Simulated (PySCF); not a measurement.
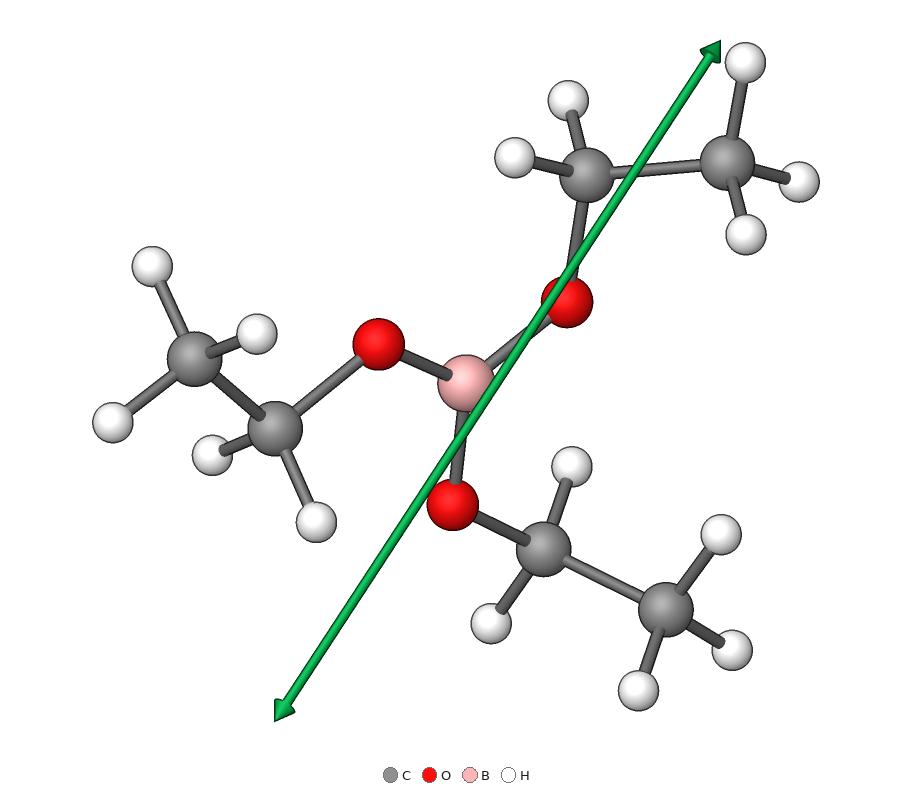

The double arrow shows the direction of the transition dipole to excited singlet state 6 (its length means nothing). The geometry was computed by an optimisation with PBE0-D3(BJ)/def2-SVP. No frequency run is at hand to confirm it as a minimum. Level of theory: TDDFT ωB97X-D/def2-SVPD, vertical, gas phase, core orbitals frozen in the response (PySCF 2.14.0).

Where does the transition lie, and how strong is it?

8.96 eV (138 nm), oscillator strength 0.058, of mixed character, with the largest part HOMO → LUMO+3 (weight 0.41); transition dipole 1.31 D.

Time and hardware: the TDDFT wB97X-D/def2-SVPD run behind this (25 atoms in its input) took 10 min on one thread of AMD EPYC 9R45, with a peak memory of 1.6 GiB. The host was shared, so the time is rough.
